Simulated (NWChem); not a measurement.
Single-point calculation of CH₃FGeS

System: CH₃FGeS, SMILES F[CH]1[S][GeH2]1.
Method: CCSD(T)/6-311G**, RHF (NWChem 7.3.0).

The geometry comes from this level: PBE0-D4/def2-TZVP.

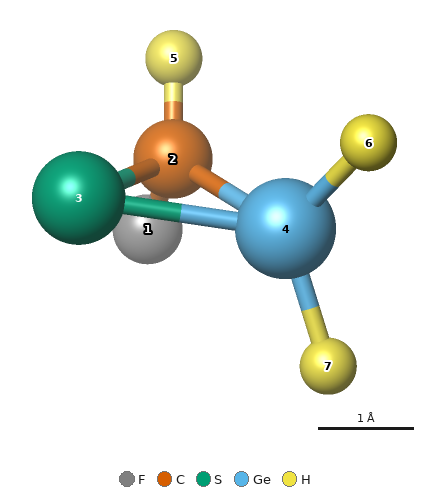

*The structure (ball-and-stick view, seen at a tilt; atoms are numbered from 1 in the order of the input). Sticks mark near contacts.*

## Input
```
start geom
title "CH3FGeS"
memory total 2200 mb

geometry units atomic noautosym nocenter noautoz
 F     -0.47073078    -0.18783878    -3.75696451
 C     -1.12778855    -0.58279154    -1.29691904
 S      0.50247818    -3.17549578     0.26796316
 Ge     0.99758642     0.81484990     1.35209904
 H     -3.17247222    -0.63834948    -1.11796198
 H     -0.10355699     1.61231433     3.89831602
 H      3.48994621     2.02880997     0.56691784
end

basis spherical bse
 F library 6-311G**
 C library 6-311G**
 S library 6-311G**
 Ge library 6-311G**
 H library 6-311G**
end

scf
 thresh 1e-08
 maxiter 80
 noprint "final vectors analysis"
end

ccsd
 freeze core 16
 maxiter 60
end

task ccsd(t) energy
```

Run on 1 thread of Intel Xeon (Granite Rapids), 192 GiB of memory available, shared host.

Launched with:
```bash
nwchem geom.nw > geom.out
```

## Log
```
Northwest Computational Chemistry Package (NWChem) 7.3.0
             --------------------------------------------------------

           Job information
           ---------------

    nwchem branch   = 7.3.0
    use scalapack   = T
    input           = geom.nw
    prefix          = geom.
    data base       = ./geom.db
    status          = startup
    nproc           =        1

           Memory information
           ------------------

    heap     =     72089600 doubles =      550.0 Mbytes
    stack    =     72089597 doubles =      550.0 Mbytes
    global   =    144179200 doubles =     1100.0 Mbytes (distinct from heap & stack)
    total    =    288358397 doubles =     2200.0 Mbytes
    verify   = yes
    hardfail = no

           Directory information
           ---------------------

  0 permanent = .
  0 scratch   = .

                                NWChem Input Module
                                -------------------

                                      CH3FGeS
                                      -------

                             Geometry "geometry" -> ""
                             -------------------------

 Output coordinates in a.u. (scale by  1.000000000 to convert to a.u.)

  No.       Tag          Charge          X              Y              Z
 ---- ---------------- ---------- -------------- -------------- --------------
    1 F                    9.0000    -0.47073078    -0.18783878    -3.75696451
    2 C                    6.0000    -1.12778855    -0.58279154    -1.29691904
    3 S                   16.0000     0.50247818    -3.17549578     0.26796316
    4 Ge                  32.0000     0.99758642     0.81484990     1.35209904
    5 H                    1.0000    -3.17247222    -0.63834948    -1.11796198
    6 H                    1.0000    -0.10355699     1.61231433     3.89831602
    7 H                    1.0000     3.48994621     2.02880997     0.56691784

      Atomic Mass
      -----------

      F                 18.998400
      C                 12.000000
      S                 31.972070
      Ge                73.921900
      H                  1.007825

 Effective nuclear repulsion energy (a.u.)     353.2609170015

            Nuclear Dipole moment (a.u.)
            ----------------------------
        X                 Y               Z
 ---------------- ---------------- ----------------
    29.1730250000   -26.9172591200     9.3076568900

            XYZ format geometry
            -------------------
     7
 geometry
 F                    -0.24910002    -0.09940001    -1.98810014
 C                    -0.59680004    -0.30840002    -0.68630005
 S                     0.26590002    -1.68040012     0.14180001
 Ge                    0.52790004     0.43120003     0.71550005
 H                    -1.67880012    -0.33780002    -0.59160005
 H                    -0.05480000     0.85320006     2.06290015
 H                     1.84680013     1.07360008     0.30000002

 ==============================================================================
                                internuclear distances
 ------------------------------------------------------------------------------
       center one      |      center two      | atomic units |       a.u.
 ------------------------------------------------------------------------------
    2 C                |   1 F                |     2.57673  |     2.57673
    3 S                |   2 C                |     3.43929  |     3.43929
    4 Ge               |   2 C                |     3.67259  |     3.67259
    4 Ge               |   3 S                |     4.16453  |     4.16453
    5 H                |   2 C                |     2.05325  |     2.05325
    6 H                |   4 Ge               |     2.88647  |     2.88647
    7 H                |   4 Ge               |     2.88133  |     2.88133
 ------------------------------------------------------------------------------
                         number of included internuclear distances:          7
 ==============================================================================

 ==============================================================================
                                 internuclear angles
 ------------------------------------------------------------------------------
        center 1       |       center 2       |       center 3       |  degrees
 ------------------------------------------------------------------------------
    1 F                |   2 C                |   3 S                |   115.41
    1 F                |   2 C                |   4 Ge               |   118.86
    1 F                |   2 C                |   5 H                |   109.96
    3 S                |   2 C                |   4 Ge               |    71.60
    3 S                |   2 C                |   5 H                |   114.33
    4 Ge               |   2 C                |   5 H                |   121.58
    3 S                |   2 C                |   4 Ge               |    71.60
    4 Ge               |   2 C                |   3 S                |    71.60
    2 C                |   4 Ge               |   6 H                |   121.38
    2 C                |   4 Ge               |   7 H                |   117.67
    3 S                |   4 Ge               |   6 H                |   116.68
    3 S                |   4 Ge               |   7 H                |   115.82
    6 H                |   4 Ge               |   7 H                |   117.00
 ------------------------------------------------------------------------------
                            number of included internuclear angles:         13
 ==============================================================================

                      Basis "ao basis" -> "" (spherical)
                      -----
  [basis functions not shown]

 Summary of "ao basis" -> "" (spherical)
 ------------------------------------------------------------------------------
       Tag                 Description            Shells   Functions and Types
 ---------------- ------------------------------  ------  ---------------------
 F                          6-311G**                 8       18   4s3p1d
 C                          6-311G**                 8       18   4s3p1d
 S                          6-311G**                12       26   6s5p1d
 Ge                         6-311G**                18       44   8s7p3d
 H                          6-311G**                 4        6   3s1p

                                 NWChem SCF Module
                                 -----------------

                                      CH3FGeS

  ao basis        = "ao basis"
  functions       =   124
  atoms           =     7
  closed shells   =    33
  open shells     =     0
  charge          =   0.00
  wavefunction    = RHF
  input vectors   = atomic
  output vectors  = ./geom.movecs
  use symmetry    = F
  symmetry adapt  = F

 Summary of "ao basis" -> "ao basis" (spherical)
 ------------------------------------------------------------------------------
       Tag                 Description            Shells   Functions and Types
 ---------------- ------------------------------  ------  ---------------------
 F                          6-311G**                 8       18   4s3p1d
 C                          6-311G**                 8       18   4s3p1d
 S                          6-311G**                12       26   6s5p1d
 Ge                         6-311G**                18       44   8s7p3d
 H                          6-311G**                 4        6   3s1p

 Forming initial guess at       0.1s

      Superposition of Atomic Density Guess
      -------------------------------------

 Sum of atomic energies:       -2611.31601824

      Non-variational initial energy
      ------------------------------

 Total energy =   -2612.748370
 1-e energy   =   -4339.954960
 2-e energy   =    1373.945674
 HOMO         =      -0.263993
 LUMO         =       0.014923

 Starting SCF solution at       0.9s

 ----------------------------------------------
         Quadratically convergent ROHF

 Convergence threshold     :          1.000E-08
 Maximum no. of iterations :           80
 Final Fock-matrix accuracy:          1.000E-10
 ----------------------------------------------

              iter       energy          gnorm     gmax       time
             ----- ------------------- --------- --------- --------
                 1    -2611.8326476732  9.85D-01  1.48D-01      2.2
                 2    -2611.8956464776  3.35D-01  4.63D-02      4.8
                 3    -2611.9058859436  2.61D-02  5.44D-03      8.0
                 4    -2611.9059942427  3.31D-04  6.66D-05     13.1
                 5    -2611.9059942602  5.50D-08  9.25D-09     22.8
                 6    -2611.9059942602  9.21D-10  1.58D-10     27.8

       Final RHF  results
       ------------------

         Total SCF energy =  -2611.905994260191
      One-electron energy =  -4341.479640776877
      Two-electron energy =   1376.312729515146
 Nuclear repulsion energy =    353.260917001540

        Time for solution =     26.9s

             Final eigenvalues
             -----------------

              1
    1 -405.2724
    2  -91.9513
    3  -52.1801
    4  -46.2696
    5  -46.2679
    6  -46.2678
    7  -26.2901
    8  -11.3524
    9   -8.9546
   10   -7.2260
   11   -6.6364
   12   -6.6351
   13   -6.6337
   14   -5.2041
   15   -5.2017
   16   -5.2009
   17   -1.6745
   18   -1.6728
   19   -1.6725
   20   -1.6698
   21   -1.6682
   22   -1.6090
   23   -1.0534
   24   -0.8447
   25   -0.7407
   26   -0.7158
   27   -0.6685
   28   -0.6511
   29   -0.5393
   30   -0.5165
   31   -0.4447
   32   -0.3767
   33   -0.3652
   34    0.0708
   35    0.1125
   36    0.1314
   37    0.1633
   38    0.1776
   39    0.1816
   40    0.2178
   41    0.2451
   42    0.2846
   43    0.2938

 center of mass
 --------------
 x =   0.48277411 y =  -0.34897966 z =   0.17832997

 moments of inertia (a.u.)
 ------------------
         804.596534571797         -51.223087227451        -148.280033142156
         -51.223087227451         529.159207611826         -93.636080359232
        -148.280033142156         -93.636080359232         457.296338837689

  Mulliken analysis of the total density
  --------------------------------------

    Atom       Charge   Shell Charges
 -----------   ------   -------------------------------------------------------
    1 F    9     9.31   1.08  0.92  1.14  1.08  2.41  0.89  1.79  0.01
    2 C    6     5.98   1.10  0.89  0.53  0.73  1.50  0.45  0.65  0.12
    3 S   16    16.13   0.77  1.19  0.95  1.04  1.06  0.91  1.84  4.06  0.95  2.66  0.63  0.06
    4 Ge  32    31.56   0.77  1.19  1.04  0.94  0.85  1.18  0.91  0.34  0.50  5.48  4.52  1.47  0.82  1.16  0.17  8.17  1.79  0.28
    5 H    1     0.86   0.27  0.51  0.05  0.03
    6 H    1     1.08   0.23  0.59  0.26  0.01
    7 H    1     1.07   0.23  0.59  0.24  0.01

       Multipole analysis of the density wrt the origin
       ------------------------------------------------

     L   x y z        total         open         nuclear
     -   - - -        -----         ----         -------
     0   0 0 0     -0.000000      0.000000     66.000000

     1   1 0 0     -0.142430      0.000000     29.173025
     1   0 1 0      0.950366      0.000000    -26.917259
     1   0 0 1      0.872299      0.000000      9.307657

     2   2 0 0    -30.134219      0.000000     67.766224
     2   1 1 0      0.942715      0.000000     14.160389
     2   1 0 1      1.393909      0.000000     75.131161
     2   0 2 0    -33.495475      0.000000    192.066291
     2   0 1 1      0.675732      0.000000     40.677058
     2   0 0 2    -33.996994      0.000000    213.543504

                   Four-Index Transformation
                   -------------------------
          Number of basis functions:            124
          Number of shells:                      58
          Number of occupied orbitals:           33
          Number of occ. correlated orbitals:    17
          Block length:                          16
          Superscript MO index range:     17 -   33
          Subscript MO index range:       17 -  124
          MO coefficients read from:  ./geom.movecs
          Number of operator matrices in core:  306
          Half-transformed integrals produced

     Pass:    1     Index range:   17  -   33     Time:      6.37
 ------------------------------------------
 MP2 Energy (coupled cluster initial guess)
 ------------------------------------------
 Reference energy:          -2611.905994260191164
 MP2 Corr. energy:             -0.728076034019977
 Total MP2 energy:          -2612.634070294211142

 ****************************************************************************
              the segmented parallel ccsd program:    1 nodes
 ****************************************************************************

 level of theory    ccsd(t)
 number of core        16
 number of occupied    17
 number of virtual     91
 number of deleted      0
 total functions      124
 number of shells      58
 basis label          566

   ***** ccsd parameters *****
   iprt   =     0
   convi  =  0.100E-05
   maxit  =    60
   mxvec  =     5
 memory            144157972
  Using  1 OpenMP thread(s) in CCSD
  Failed reading restart vector from ./geom.t2
  Using MP2 initial guess vector

 iter     correlation     delta       rms       T2     Non-T2      Main
             energy      energy      error      ampl     ampl      Block
                                                time     time      time
   1     -0.7230143873 -7.230D-01  6.955D-02    23.01     0.01    21.75
   2     -0.7462905026 -2.328D-02  1.380D-01    21.66     0.02    20.48
   3     -0.7463775473 -8.704D-05  1.096D-02    22.66     0.02    21.46
   4     -0.7489300587 -2.553D-03  1.070D-03    22.20     0.03    20.96
   5     -0.7493111374 -3.811D-04  1.802D-03    22.12     0.02    20.80
   6     -0.7492905005  2.064D-05  1.075D-03    22.06     0.04    20.75
   7     -0.7492775307  1.297D-05  4.533D-04    21.60     0.01    20.44
   8     -0.7492785066 -9.759D-07  4.886D-04    22.74     0.02    21.55
   9     -0.7492748377  3.669D-06  1.163D-04    22.60     0.04    21.35
  10     -0.7492766238 -1.786D-06  6.367D-05    22.64     0.02    21.46
  11     -0.7492775084 -8.847D-07  2.057D-05    22.17     0.02    21.00
  12     -0.7492778764 -3.679D-07  4.325D-06    23.18     0.05    21.88
  13     -0.7492780318 -1.554D-07  1.166D-06    22.57     0.02    21.29
  14     -0.7492780491 -1.735D-08  3.444D-07    22.23     0.02    21.06
                  *************converged*************

 -----------
 CCSD Energy
 -----------
 Reference energy:           -2611.905994260191164
 CCSD corr. energy:             -0.749278049129497
 Total CCSD energy:          -2612.655272309320480

 --------------------------------
 Spin Component Scaled (SCS) CCSD
 --------------------------------
 Same spin contribution:                 -0.182560139201475
 Same spin scaling factor:                1.130000000000000
 Opposite spin contribution:             -0.566717909928022
 Opposite spin scaling fact.:             1.270000000000000
 SCS-CCSD correlation energy:            -0.926024702906255
 Total SCS-CCSD energy:               -2612.832018963097198
 memory            144157972

*********triples calculation*********

nkpass=    1; nvpass=    1; memdrv=         726999; memtrn=        1267417; memavail=      144156412
 memory available/node                      144156412
 total number of virtual orbitals        91
 number of virtuals per integral pass    91
 number of integral evaluations           1
 number of occupied per triples pass     17
 number of triples passes                 1

 commencing integral evaluation        1 at         320.30
  symmetry use  F
 commencing triples evaluation - blocking       1
 Time for integral evaluation pass     1       16.16
 Time for triples evaluation pass      1      116.16

 pseudo-e(mp4)  -0.27882279831813E-01
 pseudo-e(mp5)   0.18858403195685E-02
        e(t)    -0.25996439512245E-01

 --------------
 CCSD(T) Energy
 --------------
 Reference energy:                   -2611.905994260191164

 CCSD corr. energy:                     -0.749278049129497
 T(CCSD) corr. energy:                  -0.027882279831813
 Total CCSD+T(CCSD) energy:          -2612.683154589152309

 CCSD corr. energy:                     -0.749278049129497
 (T) corr. energy:                      -0.025996439512245
 Total CCSD(T) energy:               -2612.681268748832736

 routine      calls  cpu(0)   cpu-min  cpu-ave  cpu-max   i/o
 aoccsd          1     0.05     0.05     0.05     0.05    0.00
 iterdrv         1     0.09     0.09     0.09     0.09    0.00
 pampt          14     0.55     0.55     0.55     0.55    0.00
 t2pm           14     1.19     1.19     1.19     1.19    0.00
 sxy            14     3.63     3.63     3.63     3.63    0.00
 ints     36761858   153.20   153.20   153.20   153.20    0.00
 t2eri       23954   118.86   118.86   118.86   118.86    0.00
 idx2        23954    14.86    14.86    14.86    14.86    0.00
 idx34          14     1.04     1.04     1.04     1.04    0.00
 ht2pm          14     1.47     1.47     1.47     1.47    0.00
 itm            14    14.01    14.01    14.01    14.01    0.00
 pdiis          14     0.29     0.29     0.29     0.29    0.00
 triples         1     0.00     0.00     0.00     0.00    0.00
 rdtrpo          1     0.04     0.04     0.04     0.04    0.00
 trpmos          1    16.16    16.16    16.16    16.16    0.00
 trpdrv          1     6.61     6.61     6.61     6.61    0.00
 dovvv      473382    75.42    75.42    75.42    75.42    0.00
 doooo      473382    16.17    16.17    16.17    16.17    0.00
 tengy      447083    17.65    17.65    17.65    17.65    0.00
 Total               441.29   441.29   441.29   441.29    0.00

 Task  times  cpu:      480.4s     wall:      480.4s
 Total times  cpu:      480.5s     wall:      480.5s
```

## Summary

- outcome: converged
- total energy: −2612.681269 hartree
- SCF energy: −2611.905994 hartree
- MP2 energy: −2612.634070 hartree
- CCSD energy: −2612.655272 hartree
- correlation energy: −0.775274 hartree
- (T) correction: −0.025996 hartree
- basis functions: 124
- wall time: 8 min
- peak memory: 0.66 GiB
